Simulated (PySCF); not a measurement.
# C3H7FSi2: the cost of one run

The runs use PySCF 2.14.0, with density-fitted response routines of our own; the level of theory stands in each step. All values are computed, except where a source is named. Atoms are numbered from 0 throughout.

## 1. The starting structure

13 atoms, charge 0, multiplicity 1; geometry from: GFN2-xTB. The atoms were then displaced at random by about 0.01 Å, so the start is not that level's minimum.

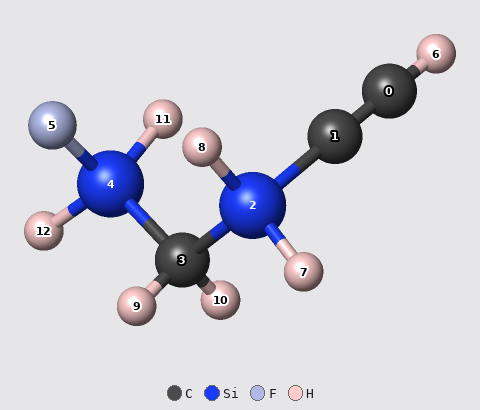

As it starts; carbon dark grey, silicon blue, fluorine light blue, hydrogen pink, atoms numbered.

## 2. Geometry optimisation at PBE0-D3(BJ)/def2-SVP

Job settings and geometry (Å):

```
{"job": {"xc": "PBE0", "basis": "def2-SVP", "d3": "d3bj", "grid": 1, "shake": 0.01, "kind": "geom"}, "charge": 0, "multiplicity": 1}
C      2.899680     0.457120     0.573440
C      1.973640    -0.035970    -0.042080
Si     0.580490    -0.822360    -1.001210
C     -0.923980     0.260290    -0.767110
Si    -1.615340     0.346330     0.996150
F     -1.891160    -1.156010     1.492200
H      3.678010     0.928450     1.103360
H      0.999480    -0.827750    -2.418180
H      0.384620    -2.176770    -0.477500
H     -1.745190    -0.135170    -1.402780
H     -0.753730     1.263520    -1.110080
H     -0.632370     0.878540     1.957360
H     -2.948330     1.002880     1.086110
```

The run is started by

```console
$ OMP_NUM_THREADS=1 python probes_run.py task.json out
```

One launch serves the whole session: the jobs run in the order shown.

Q: Estimate the wall time and peak memory of this first job on 1 thread of Arm Neoverse V1, shared host.

About 55 s, with a peak of 0.49 GiB.
